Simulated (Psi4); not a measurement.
# C2H3BF− (SMILES C#C[BH2-]F): CAM-B3LYP/aug-cc-pVDZ

What is the energy change on altering one bond length of C2H3BF− at CAM-B3LYP/aug-cc-pVDZ? 

The calculation is run with Psi4 1.11.

2 further runs of the same task are left out: 2 set aside as unsound or not needed.

## 1. The molecule

C2H3BF− has 7 atoms, charge -1, and is taken as a singlet. As SMILES, `C#C[BH2-]F`. The shape is that of a GFN2-xTB optimisation.

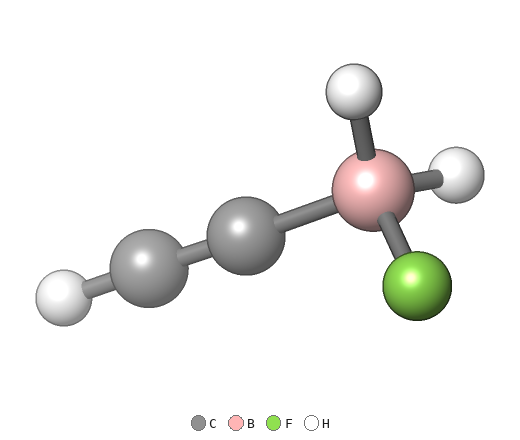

Viewed from a chosen angle; carbon grey, boron pink, fluorine green, hydrogen white.

## 2. Energy and gradient at CAM-B3LYP/aug-cc-pVDZ

Contents of calc.in:

```
memory 1600 MB

molecule {
  -1 1
  C     -2.24478677     2.13429448    -1.41582061
  C     -0.73563259     0.72049588    -0.46974812
  B      1.29107979    -1.07973282     0.78788351
  F      0.34931587    -3.65815073     0.82698195
  H     -3.58592540     3.36144483    -2.25540703
  H      1.67641384    -0.42594427     2.97841624
  H      3.24955415    -1.05242627    -0.45232485
  units au
  symmetry c1
  no_reorient
  no_com
}

set puream true
set e_convergence 1e-09
set d_convergence 1e-08
set scf_type pk
set dft_radial_points 99
set dft_spherical_points 590

gradient('cam-b3lyp/aug-cc-pVDZ')
```

Started as:

```
$ psi4 -i calc.in -o calc.out -n 1
```

calc.out:

```text
[...]
  Running in c1 symmetry.
[...]
  Nuclear repulsion =   87.442701594708453
[...]
  Multiplicity = 1
[...]
  Nalpha       = 15
  Nbeta        = 15
[...]
    Number of basis functions: 119
[...]
   @RKS iter   1:  -202.38985935915733   -9.29695e-01   5.73762e-03 DIIS/ADIIS
[...]
   @RKS iter  12:  -202.67147130282063   -1.67120e-11   4.78114e-09 DIIS
[...]
    Orbital Energies [Eh]
    ---------------------
    Doubly Occupied:
       1A    -24.515046     2A    -10.063635     3A    -10.059975
       4A     -6.612148     5A     -1.006512     6A     -0.641199
       7A     -0.448996     8A     -0.394605     9A     -0.298030
      10A     -0.276349    11A     -0.275919    12A     -0.180469
      13A     -0.176945    14A     -0.157453    15A     -0.119932
[...]
  @RKS Final Energy:  -202.67147130282063
   => Energetics <=
    Nuclear Repulsion Energy =             87.4427015947084527
    One-Electron Energy =                -456.5082222088664139
    Two-Electron Energy =                 185.7884530131385930
    DFT Exchange-Correlation Energy =     -19.3944037018012700
    Empirical Dispersion Energy =           0.0000000000000000
    VV10 Nonlocal Energy =                  0.0000000000000000
    Total Energy =                       -202.6714713028206347
[...]
 Multipole Moments:
 ------------------------------------------------------------------------------------
     Multipole            Electronic (a.u.)      Nuclear  (a.u.)        Total (a.u.)
 ------------------------------------------------------------------------------------
 L = 1.  Multiply by 2.5417464519 to convert [e a0] to [Debye]
 Dipole X            :          6.3806042           -6.9432318           -0.5626276
 Dipole Y            :         20.4767685          -19.3102042            1.1665643
 Dipole Z            :         -0.8103481            0.3395271           -0.4708210
 Magnitude           :                                                    1.3780764
[...]
  -Total Gradient:
     Atom            X                  Y                   Z
    ------   -----------------  -----------------  -----------------
       1        0.019825606220    -0.018324303907     0.012461979207
       2       -0.020410022412     0.016923767274    -0.012488345195
       3       -0.002830813047     0.001859197705    -0.001604995288
       4        0.004901624389     0.011145669924     0.000217565725
       5        0.005392122084    -0.004887851278     0.003341097139
       6       -0.002203750691    -0.003873340228    -0.003673312968
       7       -0.004689004671    -0.002876030223     0.001745425322
[...]
```

Wall time 38 s (1 thread of Intel Xeon 6975P-C (Granite Rapids), shared host); peak memory 0.92 GiB.

## 3. The distorted shape: the energy at CAM-B3LYP/aug-cc-pVDZ

Contents of calc.dat:

```
memory 1600 MB

molecule {
  -1 1
  C     -3.86612265     3.57444720    -2.42190513
  C     -2.35696847     2.16064860    -1.47583264
  B      1.29107979    -1.07973282     0.78788351
  F      0.34931587    -3.65815073     0.82698195
  H     -5.20726128     4.80159755    -3.26149155
  H      1.67641384    -0.42594427     2.97841624
  H      3.24955415    -1.05242627    -0.45232485
  units au
  symmetry c1
}

set {
  basis                aug-cc-pVDZ
  puream               true
  e_convergence        1e-09
  d_convergence        1e-08
  scf_type             pk
  dft_radial_points    99
  dft_spherical_points 590
}

e, wfn = energy("cam-b3lyp", return_wfn=True)
oeprop(wfn, "MULLIKEN_CHARGES", "LOWDIN_CHARGES", "QUADRUPOLE", title="CAM-B3LYP")
print_variables()
```

Started as:

```
$ psi4 -i calc.dat -o calc.out -n 1
```

calc.out:

```text
[...]
  Running in c1 symmetry.
[...]
  Nuclear repulsion =   73.756227491653974
[...]
  Multiplicity = 1
[...]
  Nalpha       = 15
  Nbeta        = 15
[...]
    Number of basis functions: 119
[...]
   @RKS iter   1:  -202.30574582022538   -1.28255e+00   5.62097e-03 DIIS/ADIIS
[...]
   @RKS iter  11:  -202.57532726383729   -4.55600e-11   8.78617e-09 DIIS
[...]
    Orbital Energies [Eh]
    ---------------------
    Doubly Occupied:
       1A    -24.597227     2A    -10.040500     3A    -10.033443
       4A     -6.742131     5A     -1.081974     6A     -0.608313
       7A     -0.447703     8A     -0.404310     9A     -0.343208
      10A     -0.341216    11A     -0.309548    12A     -0.208553
      13A     -0.144667    14A     -0.133375    15A     -0.133248
[...]
  @RKS Final Energy:  -202.57532726383729
   => Energetics <=
    Nuclear Repulsion Energy =             73.7562274916539735
    One-Electron Energy =                -428.3423941793987524
    Two-Electron Energy =                 171.2751231429363088
    DFT Exchange-Correlation Energy =     -19.2642837190288425
    Empirical Dispersion Energy =           0.0000000000000000
    VV10 Nonlocal Energy =                  0.0000000000000000
    Total Energy =                       -202.5753272638372948
[...]
 Multipole Moments:
 ------------------------------------------------------------------------------------
     Multipole            Electronic (a.u.)      Nuclear  (a.u.)        Total (a.u.)
 ------------------------------------------------------------------------------------
 L = 1.  Multiply by 2.5417464519 to convert [e a0] to [Debye]
 Dipole X            :          0.8940055           -0.5058734            0.3881321
 Dipole Y            :         -4.8427462            4.0979322           -0.7448140
 Dipole Z            :          1.2924627           -0.9788125            0.3136502
 Magnitude           :                                                    0.8965327
 L = 2.  Multiply by 1.3450342976 to convert [e a0^2] to [Debye ang]
 Quadrupole XX       :       -170.9333220          145.8659443          -25.0673777
 Quadrupole XY       :        164.9943160         -161.7187337            3.2755822
[...]
  Mulliken Charges: (a.u.)
   Center  Symbol    Alpha    Beta     Spin     Total
       1     C     2.52615  2.52615  0.00000  0.94770
       2     C     3.63890  3.63890  0.00000 -1.27780
       3     B     3.05577  3.05577  0.00000 -1.11155
       4     F     4.78021  4.78021  0.00000 -0.56043
       5     H     0.74069  0.74069  0.00000 -0.48137
       6     H     0.12917  0.12917  0.00000  0.74166
       7     H     0.12911  0.12911  0.00000  0.74178
   Total alpha = 15.00000, Total beta = 15.00000, Total charge = -1.00000
  Lowdin Charges: (a.u.)
[...]
```

Run time: 22 s. Hardware: 1 thread of Intel Xeon 6975P-C (Granite Rapids), shared host; peak memory 0.92 GiB.

## 4. Results

At CAM-B3LYP/aug-cc-pVDZ:

| quantity | value |
| --- | --- |
| first shape: total energy | -202.67147 Eh |
| first shape: HOMO energy | -3.26 eV |
| first shape: LUMO energy | 3.07 eV |
| first shape: HOMO–LUMO gap (to an unbound level, set by the basis) | 6.33 eV |
| first shape: largest force on an atom | 1.529 eV/Å |
| distorted shape: total energy | -202.57533 Eh |
| distorted shape: HOMO energy | -3.63 eV |
| distorted shape: LUMO energy | 3.30 eV |
| distorted shape: HOMO–LUMO gap (to an unbound level, set by the basis) | 6.92 eV |
| energy change with the C2–B3 bond stretched from 1.581 to 2.846 Å | 2.616 eV |

**Reading.** With the C2–B3 bond stretched from 1.581 to 2.846 Å the energy rises by 2.62 eV (60 kcal/mol). The first shape isn't relaxed at this level, so the change isn't measured from a minimum. The largest force (first shape) is 1.53 eV/Å: the shape isn't a stationary point for this species at this level. Mulliken charges (distorted shape) run from -1.28 on C2 to +0.95 on C1; in a basis this large or diffuse they mean little.
